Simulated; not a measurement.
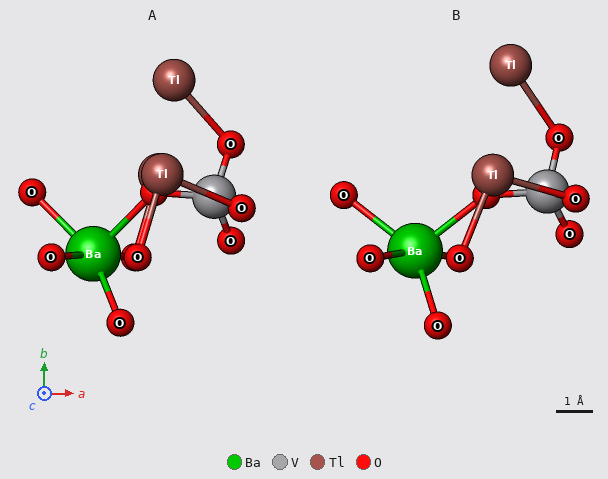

Two geometries of solid Ba2Tl5V3O12 (a generated structure, set up in C2), drawn at one scale. One is the start of a relaxation, the other its converged end. Style: ball-and-stick. Shown: the atoms within 4.2 Å of the atom that moves most (axes of the conventional cell (2 times the calculation's cell)), along the c axis. Lengths and directions refer to the drawn axes.

Level of theory: Kohn-Sham DFT of a periodic cell, PBEsol with D3(BJ), built-in PAW. (plane-wave cutoff 420 eV; k-point mesh 2 × 2 × 4; occupations fermi-dirac; smearing width 0.05 eV; collinear spin; cell and atoms relaxed; force threshold 0.01 eV/Å; at most 40 steps)

Question: Which one is relaxed?

Answer: Structure A is the relaxed one. The run lets cell and atoms move. The largest moves relative to the cell, 0.34 Å, are those of O atoms. Largest moves by element: O 0.34 Å, Tl 0.30 Å, V 0.16 Å, Ba 0.13 Å. The volume changes by −16.0 %, with a 12.980 → 11.968 Å (−7.8 %), b 13.354 → 12.270 Å (−8.1 %), c 6.079 → 6.020 Å (−1.0 %), β 109.3° → 109.2°. Some distances before and after: O–Tl 2.566 → 2.450 Å, Ba–O 2.758 → 2.656 Å, O–Tl 2.625 → 2.530 Å, Ba–O 2.715 → 2.624 Å. Bond angles that change, for instance: Ba–O–V 139.3° → 123.5°, Ba–O–Tl 113.0° → 119.8°, O–Tl–O 89.8° → 87.2°. The space group stays C2 (No. 5). Over 15 accepted moves (19 points after the start) the energy falls by 0.736 eV per cell of the calculation. The largest force component goes from 0.33 to 0.0073 eV/Å. Pressure: −3.54 GPa at the start and −0.01 GPa at the end. The line search rejected the trial step at point 17 of the run. At 3 points the geometry stayed and the basis and grid were re-selected for the new cell (energy shift of 67.5 meV per cell of the calculation at most each time). The program noted that the starting moments weren't kept. The run took 4.7 min on 8 threads of Intel(R) Xeon(R) Platinum 8375C CPU @ 2.90GHz (Ice Lake), with other jobs on the host, peak memory 2.7 GiB.

Limits of the set-up: only the magnetic order of this start and cell was tried (total moment 0.0 μB per cell).
